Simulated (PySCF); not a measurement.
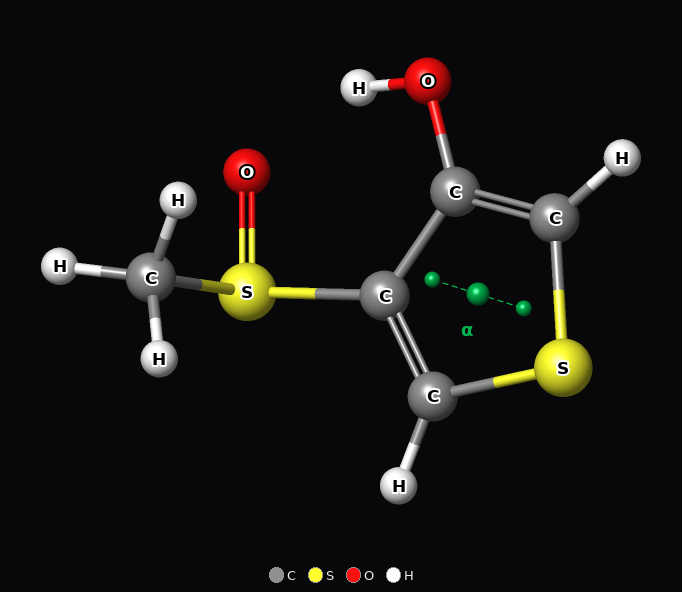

The small points mark where nucleus-independent chemical shifts (NICS) were computed: at the centre of each lettered ring and 1 Å above and below it. The computed structure is the end point of a GFN2-xTB optimisation. No frequency run is at hand to confirm it as a minimum. Level of theory: GIAO PBE0/pcSseg-1 NMR shielding, non-relativistic, gas phase (PySCF 2.14.0).

Give NICS(0), NICS(1) and the out-of-plane component NICS(1)zz for each ring (means of the two sides).

| ring | members | NICS(0) | NICS(1) | NICS(1)zz |
| --- | --- | --- | --- | --- |
| α | C4S | −14.8 | −10.8 | −24.6 |

Values in ppm.

Question. What do the values say about the ring currents?

Answer. Ring α: diatropic, as in an aromatic ring. NICS is one index among several.

Run time: the PBE0/pcSseg-1 NMR shielding run behind this (15 atoms in its input) took 24 s (wall time) on one thread of AMD EPYC 9R45, with a peak memory of 0.88 GiB. The host was shared with other jobs.
